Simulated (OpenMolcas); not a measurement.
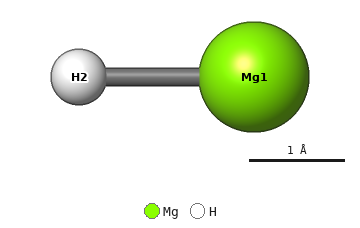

**Figure 1.** The structure (ball-and-stick view, seen on its broad side; atoms are numbered from 1 in the order of the input). Sticks mark near contacts. Bond lengths as drawn: H–Mg 1.85 Å.

MgH: single-point calculation

System: MgH, multiplicity 4, SMILES [MgH].
Method: CASPT2/ANO-RCC-VDZ, DKH2 (OpenMolcas 26.06).

The geometry is that of the parent species in another charge or spin state. The geometry comes from this level: GFN2-xTB.

### Input
```
&GATEWAY
  Coord
  2
  angstrom
  Mg      -0.786090       0.258090      -0.408270
  H        0.786090      -0.258090       0.408270
  Basis = ANO-RCC-VDZ
  Group = NoSym
  RICD

&SEWARD

&RASSCF
  FileOrb = $CurrDir/step2.RasOrb
  Spin = 4
  Nactel = 7 0 0
  Inactive = 3
  Ras2 = 7
  OrbListing = Nothing

&CASPT2
  Imaginary = 0.2
```

Machine: 1 thread of Arm Neoverse N1, 24 GiB of memory available, shared host.

Run as:
```bash
export MOLCAS_MEM=1860
pymolcas step4.input > step4.log
```

### The program's output
```
--- Start Module: gateway ---

                                              &GATEWAY

                       available to each process: 1.9 GB of memory, 1 thread

++    Symmetry information:
      ---------------------

                    Character Table for C1

                             E
                    a        1  x, y, xy, Rz, z, xz, Ry, yz, Rx, I
--

++    Basis set information:
      ----------------------

      Basis set label: MG.ANO-RCC...4S3P.

      Electronic valence basis set:
      ------------------
      Associated Effective Charge  12.000000 au
      Associated Actual Charge     12.000000 au
      Nuclear Model: Point charge

      Shell  nPrim  nBasis  Cartesian Spherical Contaminant
         s      17       4        X
         p      12       3        X

      Basis set label: H.ANO-RCC...2S.

      Electronic valence basis set:
      ------------------
      Associated Effective Charge   1.000000 au
      Associated Actual Charge      1.000000 au
      Nuclear Model: Point charge

      Shell  nPrim  nBasis  Cartesian Spherical Contaminant
         s       8       2        X
--

++    Molecular structure info:
      -------------------------

                    ************************************************
                    **** Cartesian Coordinates / bohr, angstrom ****
                    ************************************************

     Center  Label                x              y              z                     x              y              z
        1      MG1             -1.485495       0.487719      -0.771518             -0.786090       0.258090      -0.408270
        2      H2               1.485495      -0.487719       0.771518              0.786090      -0.258090       0.408270
--

            Nuclear Potential Energy              3.44134591 au

--- Stop Module: gateway /rc=_RC_ALL_IS_WELL_ ---

--- Start Module: seward ---

                                              &SEWARD

                       available to each process: 1.9 GB of memory, 1 thread

               SEWARD will generate:
                  Multipole Moment integrals up to order  2
                  Kinetic Energy integrals
                  Nuclear Attraction integrals (point charge)
                  One-Electron Hamiltonian integrals
                  Velocity integrals
                  Relativistic Douglas-Kroll-Hess integrals:
                    - Parametrization         : EXP
                    - DKH order of Hamiltonian: 2
                    - DKH order of Properties : 0
                         - multipole moment operators
                         - electric potential operators
                         - contact operators
                  Orbital angular momentum around ( -1.3657   0.4484  -0.7093 )
                  Velocity quadrupole around ( -1.3657   0.4484  -0.7093 )
                  Atomic mean-field integrals
                  RI decomposed two-electron repulsion integrals stored Cholesky style
                   - acCD auxiliary basis
                   - CD Threshold:   1.00E-04

                   Integrals are discarded if absolute value <: 1.00E-14
                   Integral cutoff threshold is set to       <: 1.00E-16

            Nuclear Potential Energy              3.44134591 au

      Basis set specifications :
      Symmetry species         a
      Basis functions           15

--- Stop Module: seward /rc=_RC_ALL_IS_WELL_ ---

--- Start Module: rasscf ---

                                              &RASSCF

                       available to each process: 1.9 GB of memory, 1 thread

      Header of the ONEINT file:
      --------------------------

      OrdInt status: non-squared

      Cartesian coordinates in angstrom:
      -----------------------------------------------------
      No.  Label        X            Y            Z
      -----------------------------------------------------
       1   MG1       -0.78609000   0.25809000  -0.40827000
       2   H2         0.78609000  -0.25809000   0.40827000
      -----------------------------------------------------
      Nuclear repulsion energy =    3.44134591

++    Wave function specifications:
      -----------------------------

      Number of closed shell electrons           6
      Number of electrons in active shells       7
      Max number of holes in RAS1 space          0
      Max nr of electrons in RAS3 space          0
      Number of inactive orbitals                3
      Number of active orbitals                  7
      Number of secondary orbitals               5
      Spin quantum number                      1.5
      State symmetry                             1
--

++    Orbital specifications:
      -----------------------

      Symmetry species                           1
                                                 a
      Frozen orbitals                            0
      Inactive orbitals                          3
      Active orbitals                            7
      RAS1 orbitals                              0
      RAS2 orbitals                              7
      RAS3 orbitals                              0
      Secondary orbitals                         5
      Deleted orbitals                           0
      Number of basis functions                 15
--

++    CI expansion specifications:
      ----------------------------

      Number of CSFs                           392
      Number of determinants                   441
      Number of root(s) required                 1
      Root chosen for geometry opt.              1
      CI root used                               1

      highest root included in the CI            1
      max. size of the explicit Hamiltonian    200
--

++    Optimization specifications:
      ----------------------------

      RASSCF algorithm: LK RI/DF
      Maximum number of macro iterations       200
      Maximum number of SX iterations          100
      Threshold for RASSCF energy            1.000E-08
      Threshold for max MO rotation          1.000E-01
      Threshold for max BLB element          1.000E-04
      Level shift parameter                  5.000E-01
      Make Quasi-Newton update
--

      The MO-coefficients are taken from the file:
      step2.RasOrb
      Title: RASSCF average (pseudo-natural) orbitals

      Total molecular charge    0.00

      ************************************************************************************************************************
      *                                            Wave function control section                                             *
      ************************************************************************************************************************

                                         RASSCF iterations: Energy and convergence statistics
                                         ----------------------------------------------------

          iter iter root      energy       change     param      element    value   shift minimum  type update hh:mm:ss
 Nr of preliminary CI iterations:   2
 ###############################################################################
 ###    WARNING: Large orbital rotation.                                     ###
 ###############################################################################
      Molecular orbital   9 of symmetry 1 MO space 2  weight is    0.094780
 ###############################################################################
 ###    WARNING: Large orbital rotation.                                     ###
 ###############################################################################
      Molecular orbital  13 of symmetry 1 MO space 3  weight is    0.094780
        1   1    8    1  -200.30761139    0.00E+00   9.51E-01*   8  14 1  7.37E-02*  0.26   0.00    SX    NO    0:00:00
        2   3   13    1  -200.32238721   -1.48E-02*  1.06E-01*   7  11 1  8.90E-03*  0.26   0.00    SX    NO    0:00:00
        3   3   12    1  -200.32435969   -1.97E-03* -1.50E-01*   7  15 1  9.68E-03*  0.25   0.00    SX    NO    0:00:00
        4   4   18    1  -200.32739441   -3.03E-03*  1.97E-01*   7  15 1  1.05E-02*  0.25   0.00    SX    NO    0:00:00
        5   4   14    1  -200.33255636   -5.16E-03*  1.80E-01*   7  15 1  1.07E-02*  0.25   2.50    LS   YES    0:00:00
        6   3   13    1  -200.33767871   -5.12E-03* -4.21E-01*   7  15 1  9.86E-03*  0.24   2.50    QN   YES    0:00:00
        7   3   11    1  -200.34609951   -8.42E-03* -1.34E-01*   5  15 1  9.99E-03*  0.22   1.28    QN   YES    0:00:00
        8   2   11    1  -200.34684936   -7.50E-04*  1.74E-02    5  15 1  8.38E-03*  0.22   1.19    QN   YES    0:00:00
        9   3   10    1  -200.34694219   -9.28E-05*  7.56E-03    5  15 1  1.42E-03*  0.22   1.45    LS   YES    0:00:00
       10   3   10    1  -200.34695203   -9.83E-06* -8.08E-03    5  15 1 -1.59E-03*  0.22   1.03    QN   YES    0:00:00
       11   3   10    1  -200.34696532   -1.33E-05* -9.78E-03    5  15 1 -1.25E-03*  0.23   2.25    LS   YES    0:00:00
       12   3   10    1  -200.34697130   -5.97E-06*  5.03E-03    5  15 1 -8.43E-04*  0.23   1.04    QN   YES    0:00:00
       13   3    9    1  -200.34697521   -3.91E-06*  4.83E-03    7  11 1  2.62E-04*  0.23   1.98    LS   YES    0:00:00
       14   3    8    1  -200.34697649   -1.29E-06*  8.72E-04    5  15 1  7.35E-04*  0.23   1.03    QN   YES    0:00:00
       15   3    7    1  -200.34697683   -3.30E-07*  6.02E-04    5  15 1  2.15E-04*  0.23   1.69    LS   YES    0:00:00
       16   3    7    1  -200.34697689   -6.73E-08* -3.70E-04    5  15 1 -1.43E-04*  0.23   1.02    QN   YES    0:00:00
       17   3    7    1  -200.34697693   -4.10E-08* -3.67E-04    5  15 1 -8.24E-05   0.23   1.99    LS   YES    0:00:00
       18   3    6    1  -200.34697695   -1.28E-08* -1.99E-04    3  14 1 -5.55E-05   0.23   0.96    QN   YES    0:00:00
       19   1    5    1  -200.34697695   -3.36E-09   2.88E-05    5  11 1 -1.30E-05   0.23   1.16    QN   YES    0:00:00
      Convergence after 19 iterations
       20   1    5    1  -200.34697695   -1.78E-10   2.88E-05    7  15 1 -2.44E-06   0.23   1.16    QN   YES    0:00:00

      ************************************************************************************************************************
                                                      Wave function printout:
                       occupation of active orbitals, and spin coupling of open shells (u,d: Spin up or down)
      ************************************************************************************************************************

      Note: transformation to natural orbitals
      has been made, which may change the order of the CSFs.

      printout of CI-coefficients larger than  0.05 for root  1
      energy=    -200.346977
      conf/sym  1111111     Coeff  Weight
             1  22uuu00  -0.99817 0.99635

      Natural orbitals and occupation numbers for root  1
      sym 1:   1.996330   1.996374   1.000018   1.000000   1.000000   0.003671   0.003608

      ************************************************************************************************************************
      *                                                    Final results                                                     *
      ************************************************************************************************************************

++    Final optimization conditions:
      ------------------------------

      Average CI energy                            -200.34697695
      RASSCF energy for state  1                   -200.34697695
      Super-CI energy                                -0.00000000
      RASSCF energy change                            0.00000000
      Max change in MO coefficients               4.981E-05
      Max non-diagonal density matrix element     2.878E-05
      Maximum BLB matrix element                 -2.444E-06
      (orbital pair   7,  15 in symmetry   1)
      Norm of electronic gradient            4.528E-06
--

      Final state energy(ies):
      ------------------------

::    RASSCF root number  1 Total energy:   -200.34697695
      Von Neumann Entropy (Root   1) =  1.53838

      Mulliken population analysis for root number:  1
      -----------------------------------------------

++    Molecular charges:
      ------------------

      Mulliken charges per centre
      ---------------------------

                MG1     H2
      Total   12.1340  0.8660

      N-E     -0.1340  0.1340

      Total electronic charge=   13.000000

      Total            charge=   -0.000000
--

      Expectation values of various properties for root number:  1
      -----------------------------------------------------------

++    Molecular properties:
      ---------------------

      Charge (e):
                      =   -0.0000
      Dipole Moment (debye):
      Origin of the operator (angstrom)=   -0.7227    0.2373   -0.3753
                   X=  1.9337E+00               Y= -6.3489E-01               Z=  1.0043E+00           Total=  2.2696E+00
      Quadrupole Moment (debye*angstrom):
      Origin of the operator (angstrom)=   -0.7227    0.2373   -0.3753
                  XX= -1.5475E+01              XY=  3.5161E-01              XZ=  3.5902E+00              YY= -1.3403E+01
                  YZ= -4.7289E-01              ZZ= -2.0937E+01
      In traceless form (debye*angstrom)
                  XX=  1.6952E+00              XY=  5.2742E-01              XZ=  5.3853E+00              YY=  4.8033E+00
                  YZ= -7.0934E-01              ZZ= -6.4984E+00
--

      Mulliken spin population analysis for root number:  1
      ---------------------------------------------------

++    Molecular charges:
      ------------------

      Mulliken spin population per centre
      ---------------------------

                MG1     H2
      Total    2.1342  0.8658

      Total electronic spin=    3.000000
--

      LoProp population analysis for root number:  1
      -----------------------------------------------

++    LoProp analysis:
      ----------------

++    Static properties:
      ------------------

      LoProp Charges per center

                   MG1      H2
      Nuclear     12.0000   1.0000
      Electronic -11.9928  -1.0072

      Total        0.0072  -0.0072
--

      Natural Bond Order analysis for root number:  1

++    Natural Bond Order analysis
      ---------------------------
      Based on LoProp computed density
      -------------------------------------------------------------------------------------
      Atom A       Atom B       Bond Order
      -------------------------------------------------------------------------------------
      NBO located      1.000 non-bonded electrons on atom MG1
      NBO located      1.000 non-bonded electrons on atom MG1
      NBO located      0.997 non-bonded electrons on atom MG1
      NBO located      0.997 non-bonded electrons on atom MG1
      NBO located      0.998 non-bonded electrons on atom MG1
      The remaining    1.307 electrons are to be considered as diffuse
--

--

      Average orbitals are written to the RASORB file
      Natural orbitals for root   1 are written to the RASORB.1 file
      Spin density orbitals for root   1 are written to the SPDORB.1 file

--- Stop Module: rasscf /rc=_RC_ALL_IS_WELL_ ---
--- Module rasscf spent 1 second ---

--- Start Module: caspt2 ---

                                              &CASPT2

                       available to each process: 1.9 GB of memory, 1 thread

++    Wave function specifications:
      -----------------------------

      Number of closed shell electrons           2
      Number of electrons in active shells       7
      Max number of holes in RAS1 space          0
      Max number of electrons in RAS3 space      0
      Number of inactive orbitals                1
      Number of active orbitals                  7
      Number of secondary orbitals               5
      Spin quantum number                      1.5
      State symmetry                             1
      Number of CSFs                           392
      Number of CASSCF root(s) available         1
      CASPT2 state passed to geometry opt.       1
      A file JOBMIX will be created
      This is a CASSCF or RASSCF reference function
--

++    Orbital specifications:
      -----------------------

      Symmetry species                           1
                                                 a
      Frozen orbitals                            2
      Inactive orbitals                          1
      Active orbitals                            7
      Secondary orbitals                         5
      Deleted orbitals                           0
      Number of basis functions                 15
--

++    CASPT2 specifications:
      ----------------------

      Type of calculation                        SS-CASPT2
      Fock operator                              state-specific
      IPEA shift                                 0.25
      Real shift                                 0.00
      Imaginary shift                            0.20
      The input orbitals will be transformed to quasi-canonical
--

--------------------------------------------------------------------------------
 Estimated memory requirements:
  POLY3 :                   285766
  RHS:                      254106
  SIGMA :                   256860
  PRPCTL:                        0
 Available workspace:    232483253

++ CASPT2 computation for group   1

********************************************************************************
 Multi-State initialization phase begins for group   1
--------------------------------------------------------------------------------
********************************************************************************
 Compute H0 matrices for state    1
--------------------------------------------------------------------------------
--------------------------------------------------------------------------------
 H0 matrices have been computed.

********************************************************************************
  CASPT2 EQUATION SOLUTION
--------------------------------------------------------------------------------

  Total nr of CASPT2 parameters:
   Before reduction:        3431
   After  reduction:        3207

 Variance of |WF0>:       0.3661438848

 The contributions to the second order correlation energy in atomic units.
-----------------------------------------------------------------------------------------------------------------------------
  IT.      VJTU        VJTI        ATVX        AIVX        VJAI        BVAT        BJAT        BJAI        TOTAL       RNORM
-----------------------------------------------------------------------------------------------------------------------------
   1    -0.000792   -0.000139   -0.001083   -0.026166   -0.000368   -0.000531   -0.000346   -0.006609   -0.036034    0.004544
   2    -0.000805   -0.000142   -0.001104   -0.026367   -0.000368   -0.000539   -0.000345   -0.006609   -0.036280    0.000555
   3    -0.000804   -0.000141   -0.001105   -0.026358   -0.000368   -0.000540   -0.000346   -0.006609   -0.036273    0.000129
   4    -0.000804   -0.000141   -0.001105   -0.026354   -0.000368   -0.000541   -0.000346   -0.006609   -0.036268    0.000017
   5    -0.000804   -0.000141   -0.001105   -0.026354   -0.000368   -0.000541   -0.000346   -0.006609   -0.036268    0.000003
-----------------------------------------------------------------------------------------------------------------------------

  FINAL CASPT2 RESULT:

      Reference energy:        -200.3469769501
      E2 (Non-variational):      -0.0362683847
      Shift correction:          -0.0000177237
      E2 (Variational):          -0.0362861083
      Total energy:            -200.3832630584
      Residual norm:              0.0000004345
      Reference weight:           0.99625

      Contributions to the CASPT2 correlation energy
      Active & Virtual Only:         -0.0016453708
      One Inactive Excited:          -0.0275043190
      Two Inactive Excited:          -0.0071186948

++ Denominators, etc.
--------------------------------------------------------------------------------------------------------------
 Report on small energy denominators, large coefficients, and large energy contributions.
CASE  SYMM ACTIVE-MIX  NON-ACTIVE INDICES          DENOMINATOR     RHS VALUE       COEFFICIENT     CONTRIBUTION
ATVX     1  Mu1.0001  Se1.011                       0.28210047     -0.00000001      0.00000001     -0.00000000
AIVX     1  Mu1.0038  In1.003 Se1.015              10.23654467     -0.31982745      0.03120684     -0.00998080
AIVX     1  Mu1.0042  In1.003 Se1.015              10.42994671     -0.40755151      0.03903412     -0.01590841
BJAIP    1  Se1.015 In1.003 Se1.015 In1.003        10.45892771      0.26186161     -0.02501699     -0.00655099
--

   (Skipping property calculation,
    use PROP keyword to activate)
--

  Total CASPT2 energies:
::    CASPT2 Root  1     Total energy:   -200.38326306

  A NEW JOBIPH FILE NAMED 'JOBMIX' IS PREPARED.
********************************************************************************
--- Stop Module: caspt2 /rc=_RC_ALL_IS_WELL_ ---

.##################.
.# Happy landing! #.
.##################.

    Timing: Wall=4.18 User=3.56 System=0.59
```

### Results in brief

| quantity | value |
| --- | --- |
| outcome | converged |
| total energy | −200.383263 hartree |
| CASSCF energy | −200.346977 hartree |
| basis functions | 15 |
| wall time | 4.5 s |
| peak memory | 0.084 GiB |
